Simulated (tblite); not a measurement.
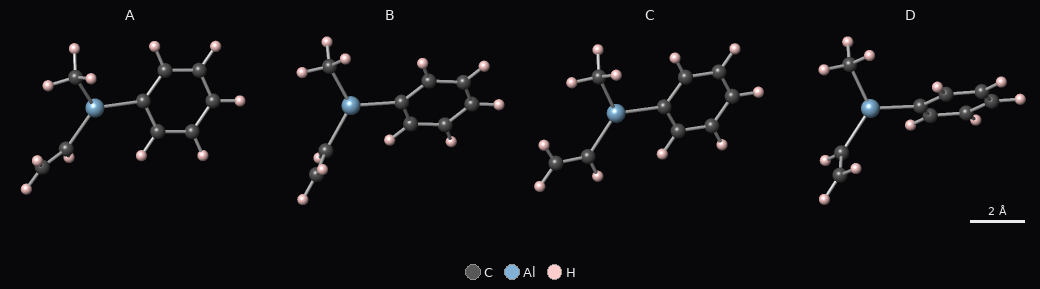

4 geometries from one relaxation of C$_{9}$H$_{11}$Al, in shuffled order. The picture is a ball-and-stick view, seen at a tilt.

These are results of GFN2-xTB geometry optimisation, gas phase (tblite 0.8.0), not measurements. 

> Put them in the order of the run, from the start to the converged end.

D, B, A, C. They are steps 0, 82, 132, 209, at +0.337 eV, +0.101 eV, +0.033 eV relative to the last. The largest move after the best rigid fit is that of an H atom, 2.27 Å. Largest moves by element: H 2.27 Å, C 1.21 Å, Al 0.43 Å. Near-neighbour distances that change, for instance: C–H 1.129 → 1.096 Å, C–H 1.105 → 1.081 Å, Al–C 1.967 → 1.988 Å, C–C 1.382 → 1.398 Å. Among the angles between lasting bonds that change: Al–C–H 105.6° → 112.4°, H–C–H 113.0° → 106.5°, C–Al–C 123.0° → 117.5°. Among other motions, torsion angles change about Al–C by about 85°, Al–C by about 55°. After 209 geometry steps the energy has fallen by 0.337 eV. Cost: 2.1 s on 1 thread of Arm Neoverse V1 (shared host).
